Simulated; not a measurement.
Single-point calculation of AgPd7

- system: AgPd7 (defect cell, 8 atoms in the cell)
- method: DFT, PBEsol, all-electron LAPW, scalar-relativistic, no spin polarisation

It belongs to a series of runs on one base structure; here: atom 1 (Pd) replaced by Ag, LAPW. Figures and captions count atoms from 1; the log counts them from 0 in places.

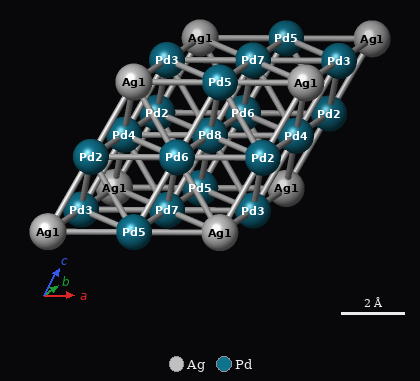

The structure (ball-and-stick view of the cell of the calculation, seen at an oblique angle; atoms are numbered from 1 in the order of the input). An atom can appear more than once, as a periodic image. Near neighbours in the periodic cell (some may lie outside the picture): Ag has 12 Pd at 2.79 Å; Pd has 2 Ag at 2.79 Å and 10 Pd at 2.79 Å; Pd has 12 Pd at 2.79 Å.

## The input
```yaml
crystal:
  lattice:
    - [0.0, 3.9469666398, 3.9469666398]
    - [3.9469666398, 0.0, 3.9469666398]
    - [3.9469666398, 3.9469666398, 0.0]
  atoms:
    - { symbol: Ag, position: [0.0, 0.0, 0.0] }
    - { symbol: Pd, position: [0.0, 0.0, 0.5] }
    - { symbol: Pd, position: [0.0, 0.5, 0.0] }
    - { symbol: Pd, position: [0.0, 0.5, 0.5] }
    - { symbol: Pd, position: [0.5, 0.0, 0.0] }
    - { symbol: Pd, position: [0.5, 0.0, 0.5] }
    - { symbol: Pd, position: [0.5, 0.5, 0.0] }
    - { symbol: Pd, position: [0.5, 0.5, 0.5] }
kpoints:
  mp_grid: { grid: [6, 6, 6] }
scf:
  occupations: { method: fermi_dirac, width: 0.0816 }
hamiltonian:
  xc: pbesol
  pseudopotentials: { kind: all_electron, lapw: { basis_error: 0.001 } }
output:
  forces: true
  stress: true
  eigenvalues: true
```

Machine: 2 threads of AMD EPYC (Zen 3), 32 GiB of memory available, shared host.

Run as:
```bash
dft run input.yaml --threads 2 --pin off --max-ram 5120MiB --backend cpu --events-out ev --progress --plain --runs-dir out
```

## Log
```
LAPW: plane waves up to 8.249 Å⁻¹, error target 1.0e-3 eV per atom; small_component_spin mean_spin; Pd in spheres of 1.393 Å, 28 of its electrons in bands, Dirac shells []; Ag in spheres of 1.398 Å, 19 of its electrons in bands, Dirac shells [] (how accurate: hamiltonian.pseudopotentials.lapw.basis_error, Limitations)
Engine: dft, x86_64-unknown-linux-gnu
Pseudopotentials: kind: all_electron
Pseudopotential: Ag, LAPW, valence charge 19, lapw/all_electron/scalar/gaussian/Ag, Koelling and Harmon's equation, gaussian nucleus
Pseudopotential: Pd, LAPW, valence charge 28, lapw/all_electron/scalar/gaussian/Pd, Koelling and Harmon's equation, gaussian nucleus
Functional definition: PBEsol
  exchange = pbesol_x
  correlation = pbesol_c
Crystal: 8 atoms, lattice volume = 122.976 Å³
Basis set: ecut = 259.2463346856521 eV, 1211 PW (Γ), exchange–correlation at level 2
Bands: 129, of which v1, the nominal top of the filled ones, is band 108 counted from 1 (107 counted from 0)
Symmetry: 48 space group operations
Space group: Fm-3m (ITA 225), of the structure as read, at distance tolerance 5.0e-5 Å
k-points: 16 of 216
Non-local potential: Ag, projectors of the file, none
Non-local potential: Pd, projectors of the file, none
Initial density: superposition of atomic densities (chi_scale 0.1, normalization cell, long waves kept (reshape's long-wave potential 0.00 eV rms))
Initial wavefunctions: plane waves of lowest kinetic energy (no species holds an atomic orbital)
Functional: x = pbesol(κ = 0.804, μ = 0.12345679012345678), c = pbesol(β = 0.046)
iter 1 solved again at ethr=1.81e-3 eV; its pass at ethr=1.00e-1 eV (dr2=3.89e0 eV) is discarded
SCF iter   1: F=—  HF=-1105280.330937 eV  |F-HF|=—  |Δ(HF+E_count)|=         —  Δρ=5.47e-2  dr2=3.89e0  ethr=1.81e-3  ⟨swp⟩=2.0  Hψ=13056  notcnv=0
preconditioner: auto → Kerker (q_TF=auto, 2.995 Å⁻¹)  [metal: Δε(μ)=0.013 eV  Ē_g=10.591 eV  σ=0.082 eV  W_gap=0.04  n_scr=58 (ndim 8)  ℏωp=30.1 eV  f_vac=0.006  D(μ)=10.85/eV (n_scr^D=136)]
SCF iter   2: F=—  HF=-1105274.540062 eV  |F-HF|=—  |Δ(HF+E_count)|=    5.79e0  Δρ=1.99e-2  dr2=1.49e0  ethr=1.81e-3  ⟨swp⟩=3.0  Hψ=5827  notcnv=0
SCF iter   3: F=—  HF=-1105272.038132 eV  |F-HF|=—  |Δ(HF+E_count)|=    2.50e0  Δρ=2.28e-2  dr2=1.63e0  ethr=6.92e-4  ⟨swp⟩=2.1  Hψ=5734  notcnv=0
SCF iter   4: F=—  HF=-1105271.780072 eV  |F-HF|=—  |Δ(HF+E_count)|=   2.58e-1  Δρ=1.44e-2  dr2=4.08e-1  ethr=6.92e-4  ⟨swp⟩=2.0  Hψ=5509  notcnv=0
SCF iter   5: F=—  HF=-1105271.656111 eV  |F-HF|=—  |Δ(HF+E_count)|=         —  Δρ=8.50e-3  dr2=1.03e-1  ethr=1.90e-4  ⟨swp⟩=2.0  Hψ=5973  notcnv=0
the basis was enlarged: its passes take 1.4 MiB over the memory plan, 2 of 2 planned eigensolver slots
SCF iter   6: F=—  HF=-1105271.632117 eV  |F-HF|=—  |Δ(HF+E_count)|=   2.40e-2  Δρ=4.83e-3  dr2=3.96e-2  ethr=4.81e-5  ⟨swp⟩=2.0  Hψ=5966  notcnv=0
SCF iter   7: F=—  HF=-1105271.634133 eV  |F-HF|=—  |Δ(HF+E_count)|=   2.02e-3  Δρ=1.70e-3  dr2=9.64e-3  ethr=1.84e-5  ⟨swp⟩=2.0  Hψ=5948  notcnv=0
SCF iter   8: F=—  HF=-1105271.632791 eV  |F-HF|=—  |Δ(HF+E_count)|=   1.34e-3  Δρ=8.52e-4  dr2=2.25e-3  ethr=4.48e-6  ⟨swp⟩=2.0  Hψ=5971  notcnv=0
SCF iter   9: F=—  HF=-1105271.632034 eV  |F-HF|=—  |Δ(HF+E_count)|=   7.56e-4  Δρ=2.68e-4  dr2=2.34e-4  ethr=1.04e-6  ⟨swp⟩=2.0  Hψ=5972  notcnv=0
SCF iter  10: F=—  HF=-1105271.631998 eV  |F-HF|=—  |Δ(HF+E_count)|=   3.68e-5  Δρ=1.08e-4  dr2=3.48e-5  ethr=1.09e-7  ⟨swp⟩=2.0  Hψ=5971  notcnv=0
SCF iter  11: F=—  HF=-1105271.631994 eV  |F-HF|=—  |Δ(HF+E_count)|=   4.09e-6  Δρ=6.89e-5  dr2=1.25e-5  ethr=1.62e-8  ⟨swp⟩=2.0  Hψ=5971  notcnv=0
iter 12 solved again at ethr=5.73e-10 eV; its pass at ethr=5.82e-9 eV (dr2=1.23e-6 eV) is discarded
SCF iter  12: F=—  HF=-1105271.631988 eV  |F-HF|=—  |Δ(HF+E_count)|=   5.32e-6  Δρ=2.55e-5  dr2=1.23e-6  ethr=5.73e-10  ⟨swp⟩=2.0  Hψ=10201  notcnv=0
SCF iter  13: F=—  HF=-1105271.631988 eV  |F-HF|=—  |Δ(HF+E_count)|=   6.46e-7  Δρ=1.66e-5  dr2=3.29e-7  ethr=5.73e-10  ⟨swp⟩=2.0  Hψ=5971  notcnv=0
SCF iter  14: F=—  HF=-1105271.631988 eV  |F-HF|=—  |Δ(HF+E_count)|=   3.03e-9  Δρ=7.32e-6  dr2=4.53e-8  ethr=1.53e-10  ⟨swp⟩=2.0  Hψ=5971  notcnv=0
SCF iter  15: F=-1105271.631988 eV  HF=-1105271.631988 eV  |F-HF|=1.05e-8  |Δ(HF+E_count)|=   4.49e-8  Δρ=2.15e-6  dr2=6.59e-9  ethr=2.56e-11 (applied; sched 2.11e-11)  ⟨swp⟩=2.0  Hψ=5971  notcnv=0
SCF 1 converged in 15 iterations: F = -1105271.631988 eV  dr2 = 6.59e-9
```

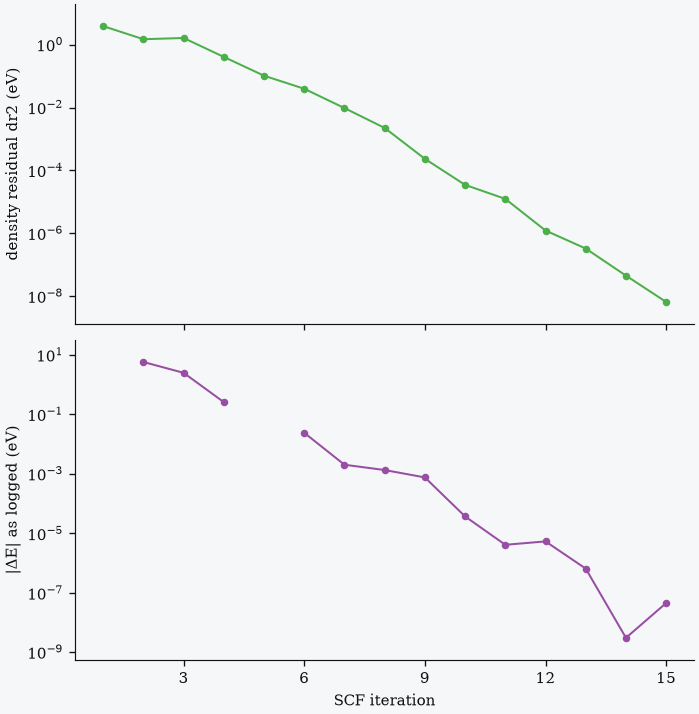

Convergence of the self-consistent field: density residual dr2 and size of the energy change against the SCF iteration. The residual falls almost steadily, with no more than small rises.

```
SCF converged after 15 iterations
Free energy (F): -1105271.631988 eV
Harris-Foulkes:  -1105271.631988 eV  (|F-HF|=1.05e-8)
Internal energy: -1105271.362362 eV  (E = F + TS)
E sigma→0 (E₀):  -1105271.497175 eV
Entropy (-TS):   -0.269626 eV (-33.703 meV/atom)
Fermi energy:    20.183892 eV
--- Per-component energies (eV) ---
  E_band       = -22332.075149
  E_kinetic    = 1153659.775960
  E_xc         = -30983.190322
  E_electrostatic = -2227947.947999  (all electrons and nuclei)
  E_smearing   = -0.269626  (= −TS)
  E_closure    = 0.000000  (closes the sum)
  E_atoms      = -1105237.044214  (free atoms, spherical and without spin; not in F)
  Σ components = -1105271.631988   (vs F -1105271.631988, Δ=0.00e0)
  Basis errors (estimates in eV, not in F): energy 2.0e-4 per atom: plane waves 1.7e-4 (1.2e-4 summed), levels above the bands 1.7e-81, relativity 2.6e-8, radial functions 3.0e-5, core shells 1.2e-6; eigenvalues (radial functions only) 6.9e-7; not estimated: angular momenta, meshes, grids; target (lapw.basis_error) 1.0e-3; muffin-tin radii Pd 1.393 Å, Ag 1.398 Å
--- Forces (eV/Å), atoms counted from 1 ---
  atom   1  Ag    -0.00000000     0.00000000     0.00000000
  atom   2  Pd     0.00000000    -0.00000000     0.00000000
  atom   3  Pd     0.00000000    -0.00000000     0.00000000
  atom   4  Pd     0.00000000     0.00000000     0.00000000
  atom   5  Pd     0.00000000    -0.00000000     0.00000000
  atom   6  Pd     0.00000000    -0.00000000     0.00000000
  atom   7  Pd     0.00000000     0.00000000     0.00000000
  atom   8  Pd     0.00000000    -0.00000000     0.00000000
  max |Σ_I F_I| component: 7.39e-30 eV/Å
--- Stress (GPa, compression-positive) ---
       -6.922334      -0.000000      -0.000000
       -0.000000      -6.922334       0.000000
       -0.000000       0.000000      -6.922334
  P = ⅓ Tr σ = -6.9223 GPa (-69.223 kbar)
--- Band table (eV; the first three rows and the last of 16) ---
  k-point 0: bands = ["-304.1062", "-304.1062", "-304.1062", "-304.0887", "-304.0887", "-304.0474", "-304.0474", "-304.0474", "-304.0474", "-304.0474", "-304.0474", "-304.0323", "-304.0323", "-304.0323", "-304.0323", "-304.0323", "-304.0323", "-304.0317", "-304.0317", "-304.0317", "-304.0317", "-304.0317", "-304.0317", "-304.0028", "-304.0028", "-304.0028", "-304.0028", "-304.0028", "-304.0028", "-303.9978", "-303.9978", "-303.9978", "-303.9978", "-303.9978", "-303.9978", "-70.9220", "-63.7119", "-63.6633", "-63.6415", "-63.6415", "-63.6415", "-63.6265", "-63.6265", "-34.4272", "-34.4272", "-34.4272", "-29.6264", "-29.6160", "-29.6160", "-29.6160", "-29.4947", "-29.4947", "-29.4947", "-29.3684", "-29.3684", "-29.3684", "-29.3617", "-29.3617", "-29.3617", "-29.3212", "-29.3212", "-29.2674", "-29.2674", "-29.2674", "-29.2659", "-29.2659", "-29.2659", "13.1667", "14.8335", "14.8335", "14.8452", "14.8452", "14.8452", "15.0821", "15.1334", "15.3100", "15.3100", "15.3100", "16.9226", "16.9226", "17.0838", "17.0838", "17.0838", "17.5105", "17.5105", "17.5105", "17.5143", "17.5143", "17.5143", "18.7990", "18.7990", "19.6358", "19.6358", "19.6358", "19.7365", "19.7365", "20.1780", "20.1780", "20.1994", "20.2100", "20.2100", "20.2100", "20.3510", "20.3510", "20.3510", "20.4957", "20.4957", "20.4957", "21.0654", "21.0654", "21.0654", "21.1906", "23.3472", "23.3472", "23.3472", "26.8040", "26.9893", "26.9893", "26.9893", "30.2371", "30.3143", "30.3143", "32.8584", "32.8584", "32.8584", "33.0475", "33.0475", "33.0475", "36.4876"]
  k-point 1: bands = ["-304.1062", "-304.1062", "-304.1062", "-304.0887", "-304.0887", "-304.0474", "-304.0474", "-304.0474", "-304.0474", "-304.0474", "-304.0474", "-304.0323", "-304.0323", "-304.0323", "-304.0323", "-304.0323", "-304.0323", "-304.0317", "-304.0317", "-304.0317", "-304.0317", "-304.0317", "-304.0317", "-304.0028", "-304.0028", "-304.0028", "-304.0028", "-304.0028", "-304.0028", "-303.9978", "-303.9978", "-303.9978", "-303.9978", "-303.9978", "-303.9978", "-70.9220", "-63.7107", "-63.6625", "-63.6435", "-63.6405", "-63.6405", "-63.6275", "-63.6275", "-34.4271", "-34.4271", "-34.4267", "-29.6140", "-29.6057", "-29.6057", "-29.5986", "-29.4955", "-29.4837", "-29.4837", "-29.3754", "-29.3754", "-29.3712", "-29.3641", "-29.3602", "-29.3602", "-29.3284", "-29.3284", "-29.2886", "-29.2738", "-29.2738", "-29.2703", "-29.2690", "-29.2690", "13.4074", "14.9272", "14.9403", "14.9403", "14.9970", "14.9970", "15.2270", "15.2648", "15.4261", "15.4426", "15.4426", "16.9112", "16.9112", "16.9824", "17.1764", "17.1764", "17.4147", "17.4871", "17.4871", "17.6019", "17.6019", "17.6591", "18.7423", "18.7423", "18.9034", "19.1720", "19.1720", "19.5714", "19.5714", "19.6824", "19.7138", "19.7138", "19.9699", "19.9699", "20.0197", "20.0483", "20.0483", "20.1164", "20.2205", "20.3203", "20.3203", "20.4157", "21.9763", "21.9848", "21.9848", "23.5190", "23.5573", "23.5573", "27.0381", "27.1688", "27.1688", "28.3109", "30.7163", "30.8011", "30.8011", "32.1597", "32.2538", "32.2538", "33.3753", "33.3753", "33.5233", "36.5977"]
  k-point 2: bands = ["-304.1062", "-304.1062", "-304.1062", "-304.0887", "-304.0887", "-304.0474", "-304.0474", "-304.0474", "-304.0474", "-304.0474", "-304.0474", "-304.0323", "-304.0323", "-304.0323", "-304.0323", "-304.0323", "-304.0323", "-304.0317", "-304.0317", "-304.0317", "-304.0317", "-304.0317", "-304.0317", "-304.0028", "-304.0028", "-304.0028", "-304.0028", "-304.0028", "-304.0028", "-303.9978", "-303.9978", "-303.9978", "-303.9978", "-303.9978", "-303.9978", "-70.9220", "-63.7081", "-63.6600", "-63.6486", "-63.6377", "-63.6377", "-63.6302", "-63.6302", "-34.4268", "-34.4268", "-34.4258", "-29.5857", "-29.5823", "-29.5823", "-29.5581", "-29.4902", "-29.4539", "-29.4539", "-29.3947", "-29.3941", "-29.3941", "-29.3621", "-29.3621", "-29.3539", "-29.3452", "-29.3452", "-29.3427", "-29.2878", "-29.2878", "-29.2806", "-29.2724", "-29.2724", "14.0596", "15.0364", "15.1665", "15.1665", "15.4192", "15.4192", "15.5218", "15.6601", "15.7762", "15.7762", "15.8189", "16.7583", "16.7583", "16.7659", "17.1828", "17.3477", "17.3477", "17.6300", "17.6300", "17.7982", "17.8034", "17.8034", "18.0852", "18.1637", "18.1637", "18.4381", "18.6869", "18.7191", "18.7191", "18.8344", "18.8344", "19.2534", "19.2534", "19.4446", "19.5540", "19.5540", "19.7565", "19.7565", "20.2497", "20.2843", "20.2843", "20.3447", "22.9119", "23.0170", "23.0170", "23.7148", "23.7603", "23.7603", "27.6915", "27.7907", "27.7907", "30.4073", "30.5199", "30.5199", "31.0593", "32.3465", "32.3584", "32.3584", "34.6317", "34.6317", "34.8026", "36.0771"]
  k-point 15: bands = ["-304.1062", "-304.1062", "-304.1062", "-304.0887", "-304.0887", "-304.0474", "-304.0474", "-304.0474", "-304.0474", "-304.0474", "-304.0474", "-304.0323", "-304.0323", "-304.0323", "-304.0323", "-304.0323", "-304.0323", "-304.0317", "-304.0317", "-304.0317", "-304.0317", "-304.0317", "-304.0317", "-304.0028", "-304.0028", "-304.0028", "-304.0028", "-304.0028", "-304.0028", "-303.9978", "-303.9978", "-303.9978", "-303.9978", "-303.9978", "-303.9978", "-70.9220", "-63.7052", "-63.6547", "-63.6491", "-63.6415", "-63.6398", "-63.6340", "-63.6284", "-34.4262", "-34.4260", "-34.4256", "-29.5269", "-29.5254", "-29.5071", "-29.5044", "-29.4804", "-29.4800", "-29.4730", "-29.4457", "-29.4092", "-29.3959", "-29.3737", "-29.3674", "-29.3603", "-29.3601", "-29.3484", "-29.3320", "-29.3215", "-29.3102", "-29.3100", "-29.3044", "-29.2739", "15.3956", "15.5732", "15.6372", "15.7559", "15.9823", "16.0404", "16.0684", "16.2242", "16.3026", "16.3177", "16.4869", "16.5314", "16.7085", "16.7531", "16.8115", "16.8836", "16.9027", "17.0244", "17.0256", "17.0310", "17.1138", "17.3485", "17.7037", "17.7286", "18.0189", "18.2438", "18.5146", "18.6787", "18.7130", "18.7366", "18.7583", "18.7985", "18.8073", "18.9756", "18.9972", "18.9995", "19.3579", "19.5116", "19.7833", "19.8222", "19.8973", "20.1822", "20.9086", "20.9162", "24.0173", "24.0256", "26.3861", "26.4310", "29.1872", "29.2169", "30.5153", "30.5659", "30.6836", "30.8023", "31.1284", "31.3394", "33.2810", "33.4497", "33.7267", "33.8060", "34.3726", "34.4992"]
```

## Summary

```tsv
quantity	value
outcome	converged
electrons in bands (core shells apart)	215
free energy	−1105271.6320 eV
Fermi energy	20.184 eV
pressure	−6.92 GPa
largest force (length of the vector)	under 0.001 eV/Å
wall time	66 s (CPU time 2.2 min)
peak memory	1 GiB
```
